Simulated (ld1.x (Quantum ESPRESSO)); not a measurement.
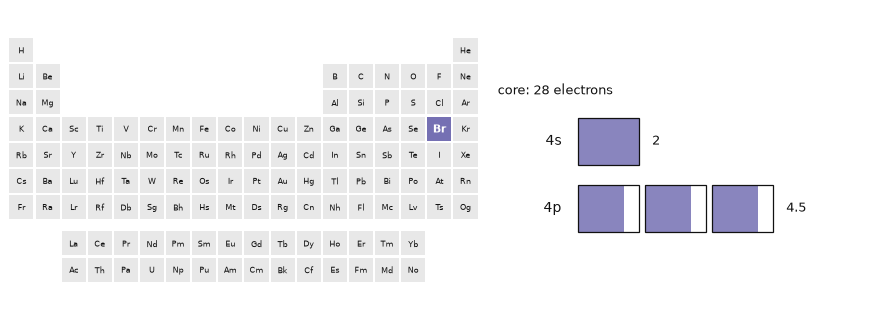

Left, the place of bromine in the periodic table; right, the valence shells of the reference configuration: a box for each of the 2l + 1 orbitals, shaded by the share of the shell that is filled, with the electron count at the right.

Br: pseudopotential generation (part 1 of 2)

- system: bromine (Br, Z = 35), core [Ar] 3d10, reference valence 4s2 4p4.5 (an ion of charge +0.5), valence charge 7.
- method: ultrasoft potential, LDA (PZ), non-relativistic, made with ld1.x (Quantum ESPRESSO) 7.5

The input:
```
 &input
   title='Br', zed=35., rel=0, dft='PZ', iswitch=3,
   config='[Ar] 3d10 4s2 4p4.5 4d-2',
   nld=3, rlderiv=1.75, eminld=-4.0, emaxld=5.0, deld=0.02
 /
 &inputp
   pseudotype=3, tm=.true., lloc=-2, rcloc=1.05,
   nlcc=.true.,
   file_pseudopw='Br.UPF', file_wfcaegen='ae.wfc', file_wfcncgen='nc.wfc', file_beta='beta', file_chi='chi', file_wfcusgen='us.wfc'
 /
6
4S  1  0   2.00   0.00  1.20  1.35  0.0
4S  1  0   0.00  -1.50  1.20  1.35  0.0
4P  2  1   4.50   0.00  1.25  1.60  0.0
4P  2  1   0.00   3.25  1.25  1.60  0.0
4D  3  2  -2.00   0.05  1.00  1.35  0.0
4D  3  2  -2.00   2.00  1.00  1.35  0.0
 &test
   configts(1)='4s2 4p4.5'
 /
```

Input of the test run:
```
 &input
   title='Br', zed=35., rel=0, dft='PZ', iswitch=2,
   config='[Ar] 3d10 4s2 4p4.5 4d-2'
 /
 &test
   file_pseudo='Br.UPF', nconf=10,
   configts(1)='4s2 4p4.5',
   configts(2)='4s2 4p5',
   configts(3)='4s2 4p4',
   configts(4)='4s2 4p3',
   configts(5)='4s1 4p6',
   configts(6)='4s1 4p5',
   configts(7)='4s2 4p5.3',
   configts(8)='4s2 4p1',
   configts(9)='4s2 4p4.5', lsdts(9)=1,
   configts(10)='4s2 4p5', lsdts(10)=1
 /
```

Hardware: 1 CPU thread, shared host.

Launched with:
```bash
ld1.x < Br.in > Br.out
```

Log:
```
     Program LD1 v.7.5
     --------------------------- All-electron run ----------------------------

     Br

     atomic number is 35.00
     dft =PZ   lsd =0 sic =0 latt =0  beta=0.20 tr2=1.0E-14
     Exchange-correlation= PZ
                           (   1   1   0   0   0   0   0)
     mesh =1213 r(mesh) =  98.95369 a.u. xmin = -7.00 dx = 0.01250
     1 Ry =  13.60569312 eV

     n l     nl                  e(Ry)          e(Ha)          e(eV)
     1 0     1S 1( 2.00)      -960.7659      -480.3830    -13071.8861
     2 0     2S 1( 2.00)      -123.8167       -61.9084     -1684.6124
     2 1     2P 1( 6.00)      -111.7532       -55.8766     -1520.4792
     3 0     3S 1( 2.00)       -17.2121        -8.6061      -234.1831
     3 1     3P 1( 6.00)       -12.9916        -6.4958      -176.7594
     3 2     3D 1(10.00)        -5.4377        -2.7188       -73.9833
     4 0     4S 1( 2.00)        -1.8026        -0.9013       -24.5252
     4 1     4P 1( 4.50)        -0.9318        -0.4659       -12.6775

     final scf error:  4.0E-15 reached in  31 iterations

     Etot =   -5140.829532 Ry,   -2570.414766 Ha,  -69944.549008 eV

     Ekin =    5136.389721 Ry,    2568.194860 Ha,   69884.142301 eV
     Encl =  -12285.669704 Ry,   -6142.834852 Ha, -167155.051806 eV
     Eh   =    2183.450172 Ry,    1091.725086 Ha,   29707.352992 eV
     Exc  =    -174.999721 Ry,     -87.499860 Ha,   -2380.992495 eV

     normalization and overlap integrals

     s(1S/1S) =  1.000000  <r> =   0.0437  <r2> =    0.0026  r(max) =   0.0289
     s(2S/2S) =  1.000000  <r> =   0.1940  <r2> =    0.0443  r(max) =   0.1624
     s(2P/2P) =  1.000000  <r> =   0.1673  <r2> =    0.0342  r(max) =   0.1297
     s(3S/3S) =  1.000000  <r> =   0.5637  <r2> =    0.3655  r(max) =   0.4939
     s(3P/3P) =  1.000000  <r> =   0.5696  <r2> =    0.3801  r(max) =   0.4878
     s(3D/3D) =  1.000000  <r> =   0.5883  <r2> =    0.4291  r(max) =   0.4305
     s(4S/4S) =  1.000000  <r> =   1.6806  <r2> =    3.2354  r(max) =   1.4293
     s(4P/4P) =  1.000000  <r> =   2.0309  <r2> =    4.8150  r(max) =   1.6399

     ------------------------ End of All-electron run ------------------------

     --------------------- Generating US pseudopotential ---------------------

      Generating local potential from pseudized AE potential:
      Matching radius rcloc =   1.0500
      Enforcing V''(0)=0 (lloc=-2)

      Local pseudo, rcloc= 1.046 Estimated cut-off energy=    28.52 Ry

      Computing core charge for nlcc:

       r > 1.07 : true rho core
       r < 1.07 : rho core = a sin(br)/r    a=   9.08  b=   2.52

      Integrated core pseudo-charge :   4.98

      Wfc   4S  rcut= 1.215  Using Troullier-Martins method
      Wfc-us  4S rcutus= 1.343  Estimated cut-off energy=    23.96 Ry

      Wfc   4S  rcut= 1.215  Using Troullier-Martins method
      Wfc-us  4S rcutus= 1.343  Estimated cut-off energy=    24.33 Ry

      Wfc   4P  rcut= 1.246  Using Troullier-Martins method
      Wfc-us  4P rcutus= 1.599  Estimated cut-off energy=    29.07 Ry

      Wfc   4P  rcut= 1.246  Using Troullier-Martins method
      Wfc-us  4P rcutus= 1.599  Estimated cut-off energy=    39.10 Ry

      Wfc   4D  rcut= 0.995  Using Troullier-Martins method
      Wfc-us  4D rcutus= 1.343  Estimated cut-off energy=    56.47 Ry

      Wfc   4D  rcut= 0.995  Using Troullier-Martins method
      Wfc-us  4D rcutus= 1.343  Estimated cut-off energy=    58.76 Ry

     ------------------- End of pseudopotential generation -------------------

     --------------------------- All-electron run ----------------------------

     Br

     atomic number is 35.00
     dft =PZ   lsd =0 sic =0 latt =0  beta=0.20 tr2=1.0E-14
     Exchange-correlation= PZ
                           (   1   1   0   0   0   0   0)
     mesh =1213 r(mesh) =  98.95369 a.u. xmin = -7.00 dx = 0.01250
     1 Ry =  13.60569312 eV

     n l     nl                  e(Ry)          e(Ha)          e(eV)
     1 0     1S 1( 2.00)      -960.7659      -480.3830    -13071.8861
     2 0     2S 1( 2.00)      -123.8167       -61.9084     -1684.6124
     2 1     2P 1( 6.00)      -111.7532       -55.8766     -1520.4792
     3 0     3S 1( 2.00)       -17.2121        -8.6061      -234.1831
     3 1     3P 1( 6.00)       -12.9916        -6.4958      -176.7594
     3 2     3D 1(10.00)        -5.4377        -2.7188       -73.9833
     4 0     4S 1( 2.00)        -1.8026        -0.9013       -24.5252
     4 1     4P 1( 4.50)        -0.9318        -0.4659       -12.6775

     final scf error:  4.0E-15 reached in  31 iterations

     Etot =   -5140.829532 Ry,   -2570.414766 Ha,  -69944.549008 eV

     Ekin =    5136.389721 Ry,    2568.194860 Ha,   69884.142301 eV
     Encl =  -12285.669704 Ry,   -6142.834852 Ha, -167155.051806 eV
     Eh   =    2183.450172 Ry,    1091.725086 Ha,   29707.352992 eV
     Exc  =    -174.999721 Ry,     -87.499860 Ha,   -2380.992495 eV

     normalization and overlap integrals

     s(1S/1S) =  1.000000  <r> =   0.0437  <r2> =    0.0026  r(max) =   0.0289
     s(2S/2S) =  1.000000  <r> =   0.1940  <r2> =    0.0443  r(max) =   0.1624
     s(2P/2P) =  1.000000  <r> =   0.1673  <r2> =    0.0342  r(max) =   0.1297
     s(3S/3S) =  1.000000  <r> =   0.5637  <r2> =    0.3655  r(max) =   0.4939
     s(3P/3P) =  1.000000  <r> =   0.5696  <r2> =    0.3801  r(max) =   0.4878
     s(3D/3D) =  1.000000  <r> =   0.5883  <r2> =    0.4291  r(max) =   0.4305
     s(4S/4S) =  1.000000  <r> =   1.6806  <r2> =    3.2354  r(max) =   1.4293
     s(4P/4P) =  1.000000  <r> =   2.0309  <r2> =    4.8150  r(max) =   1.6399

     ------------------------ End of All-electron run ------------------------

     Computing logarithmic derivative in   1.75667
     Computing logarithmic derivative in   1.75667
     Computing the partial wave expansion
     R is outside the sphere for l=    0 j= 0.00
     R is outside the sphere for l=    0 j= 0.00
     R is outside the sphere for l=    1 j= 0.00
     R is outside the sphere for l=    1 j= 0.00
     R is outside the sphere for l=    2 j= 0.00
     R is outside the sphere for l=    2 j= 0.00

     ---------------------- Testing the pseudopotential ----------------------

     Br

     atomic number is 35.00   valence charge is  7.00
     dft =PZ   lsd =0 sic =0 latt =0  beta=0.20 tr2=1.0E-14
     mesh =1213 r(mesh) =  98.95369 xmin = -7.00 dx = 0.01250

     n l     nl             e AE (Ry)        e PS (Ry)    De AE-PS (Ry)
     1 0     4S   1( 2.00)       -1.80257       -1.80257        0.00000
     2 1     4P   1( 4.50)       -0.93178       -0.93178        0.00000

     eps = 2.1E-24  iter =  1

     Etot =   -5140.829532 Ry,   -2570.414766 Ha,  -69944.549008 eV
     Etotps =   -33.685243 Ry,     -16.842621 Ha,    -458.311076 eV

     Ekin =       8.754779 Ry,       4.377389 Ha,     119.114831 eV
     Encl =     -55.183729 Ry,     -27.591864 Ha,    -750.812878 eV
     Ehrt =      19.825342 Ry,       9.912671 Ha,     269.737526 eV
     Ecxc =     -12.830037 Ry,      -6.415019 Ha,    -174.561550 eV
     (Ecc =      -7.152115 Ry,      -3.576057 Ha,     -97.309477 eV)
     Epseu=       5.748402 Ry,       2.874201 Ha,      78.210994 eV

     ---------------------- End of pseudopotential test ----------------------
```

Output of the test run (extracts):
```
     ---------------------- Testing the pseudopotential ----------------------

     Br

     atomic number is 35.00   valence charge is  7.00
     dft =PZ   lsd =0 sic =0 latt =0  beta=0.20 tr2=1.0E-14
     mesh =1213 r(mesh) =  98.95369 xmin = -7.00 dx = 0.01250

     n l     nl             e AE (Ry)        e PS (Ry)    De AE-PS (Ry)
     1 0     4S   1( 2.00)       -1.80257       -1.80257        0.00000
     2 1     4P   1( 4.50)       -0.93178       -0.93178        0.00000

     eps = 3.8E-21  iter =  1

     Etot =   -5140.829532 Ry,   -2570.414766 Ha,  -69944.549008 eV
     Etotps =   -33.685243 Ry,     -16.842621 Ha,    -458.311076 eV

     Ekin =       8.754779 Ry,       4.377389 Ha,     119.114831 eV
     Encl =     -55.183729 Ry,     -27.591864 Ha,    -750.812878 eV
     Ehrt =      19.825342 Ry,       9.912671 Ha,     269.737526 eV
     Ecxc =     -12.830037 Ry,      -6.415019 Ha,    -174.561550 eV
     (Ecc =      -7.152115 Ry,      -3.576057 Ha,     -97.309477 eV)
     Epseu=       5.748402 Ry,       2.874201 Ha,      78.210994 eV

     ---------------------- End of pseudopotential test ----------------------

     ---------------------- Testing the pseudopotential ----------------------

     Br

     atomic number is 35.00   valence charge is  7.00
     dft =PZ   lsd =0 sic =0 latt =0  beta=0.20 tr2=1.0E-14
     mesh =1213 r(mesh) =  98.95369 xmin = -7.00 dx = 0.01250

     n l     nl             e AE (Ry)        e PS (Ry)    De AE-PS (Ry)
     1 0     4S   1( 2.00)       -1.44007       -1.43995       -0.00011
     2 1     4P   1( 5.00)       -0.59089       -0.59086       -0.00003

     eps = 1.3E-15  iter =  7

     Etot =   -5141.209109 Ry,   -2570.604555 Ha,  -69949.713422 eV
     Etotps =   -34.064811 Ry,     -17.032406 Ha,    -463.475369 eV
     dEtot_ae =      -0.379577 Ry
     dEtot_ps =      -0.379569 Ry,   Delta E=      -0.000009 Ry

     Ekin =       8.996699 Ry,       4.498350 Ha,     122.406330 eV
     Encl =     -57.957725 Ry,     -28.978863 Ha,    -788.555023 eV
     Ehrt =      22.259403 Ry,      11.129701 Ha,     302.854605 eV
     Ecxc =     -13.146279 Ry,      -6.573140 Ha,    -178.864240 eV
     (Ecc =      -7.152115 Ry,      -3.576057 Ha,     -97.309477 eV)
     Epseu=       5.783091 Ry,       2.891545 Ha,      78.682958 eV

     ---------------------- End of pseudopotential test ----------------------

     ---------------------- Testing the pseudopotential ----------------------

     Br

     atomic number is 35.00   valence charge is  7.00
     dft =PZ   lsd =0 sic =0 latt =0  beta=0.20 tr2=1.0E-14
     mesh =1213 r(mesh) =  98.95369 xmin = -7.00 dx = 0.01250

     n l     nl             e AE (Ry)        e PS (Ry)    De AE-PS (Ry)
     1 0     4S   1( 2.00)       -2.18994       -2.19019        0.00025
     2 1     4P   1( 4.00)       -1.29670       -1.29682        0.00012

     eps = 5.2E-15  iter =  6

     Etot =   -5140.273340 Ry,   -2570.136670 Ha,  -69936.981632 eV
     Etotps =   -33.129028 Ry,     -16.564514 Ha,    -450.743382 eV
     dEtot_ae =       0.556192 Ry
     dEtot_ps =       0.556215 Ry,   Delta E=      -0.000023 Ry

     Ekin =       8.426912 Ry,       4.213456 Ha,     114.653978 eV
     Encl =     -52.160915 Ry,     -26.080457 Ha,    -709.685399 eV
     Ehrt =      17.403350 Ry,       8.701675 Ha,     236.784643 eV
     Ecxc =     -12.484775 Ry,      -6.242387 Ha,    -169.864013 eV
     (Ecc =      -7.152115 Ry,      -3.576057 Ha,     -97.309477 eV)
     Epseu=       5.686400 Ry,       2.843200 Ha,      77.367408 eV

     ---------------------- End of pseudopotential test ----------------------

     ---------------------- Testing the pseudopotential ----------------------

     Br

     atomic number is 35.00   valence charge is  7.00
     dft =PZ   lsd =0 sic =0 latt =0  beta=0.20 tr2=1.0E-14
     mesh =1213 r(mesh) =  98.95369 xmin = -7.00 dx = 0.01250

     n l     nl             e AE (Ry)        e PS (Ry)    De AE-PS (Ry)
     1 0     4S   1( 2.00)       -3.02663       -3.02800        0.00136
     2 1     4P   1( 3.00)       -2.08723       -2.08805        0.00082

     eps = 9.9E-15  iter =  7

     Etot =   -5138.587625 Ry,   -2569.293813 Ha,  -69914.046316 eV
     Etotps =   -31.442910 Ry,     -15.721455 Ha,    -427.802587 eV
     dEtot_ae =       2.241906 Ry
     dEtot_ps =       2.242333 Ry,   Delta E=      -0.000426 Ry

     Ekin =       7.510962 Ry,       3.755481 Ha,     102.191845 eV
     Encl =     -45.457845 Ry,     -22.728923 Ha,    -618.485493 eV
     Ehrt =      12.762449 Ry,       6.381224 Ha,     173.641960 eV
     Ecxc =     -11.725767 Ry,      -5.862883 Ha,    -159.537184 eV
     (Ecc =      -7.152115 Ry,      -3.576057 Ha,     -97.309477 eV)
     Epseu=       5.467291 Ry,       2.733646 Ha,      74.386285 eV

     ---------------------- End of pseudopotential test ----------------------

     ---------------------- Testing the pseudopotential ----------------------

     Br

     atomic number is 35.00   valence charge is  7.00
     dft =PZ   lsd =0 sic =0 latt =0  beta=0.20 tr2=1.0E-14
     mesh =1213 r(mesh) =  98.95369 xmin = -7.00 dx = 0.01250

     n l     nl             e AE (Ry)        e PS (Ry)    De AE-PS (Ry)
     1 0     4S   1( 1.00)       -1.49379       -1.49412        0.00033
     2 1     4P   1( 6.00)       -0.63175       -0.63185        0.00010

     eps = 1.5E-15  iter =  5

     Etot =   -5140.353428 Ry,   -2570.176714 Ha,  -69938.071280 eV
     Etotps =   -33.209057 Ry,     -16.604528 Ha,    -451.832238 eV
     dEtot_ae =       0.476104 Ry
     dEtot_ps =       0.476186 Ry,   Delta E=      -0.000082 Ry

     Ekin =       9.833205 Ry,       4.916602 Ha,     133.787566 eV
     Encl =     -57.116603 Ry,     -28.558301 Ha,    -777.110967 eV
     Ehrt =      21.947246 Ry,      10.973623 Ha,     298.607498 eV
     Ecxc =     -13.041041 Ry,      -6.520520 Ha,    -177.432399 eV
     (Ecc =      -7.152115 Ry,      -3.576057 Ha,     -97.309477 eV)
     Epseu=       5.168135 Ry,       2.584068 Ha,      70.316064 eV

     ---------------------- End of pseudopotential test ----------------------
```

(Continued in part 2.) Outcome of the run: generated, with a ghost state.

Run time: the calculation behind this took 1 s (wall time) on one thread (processor not recorded).
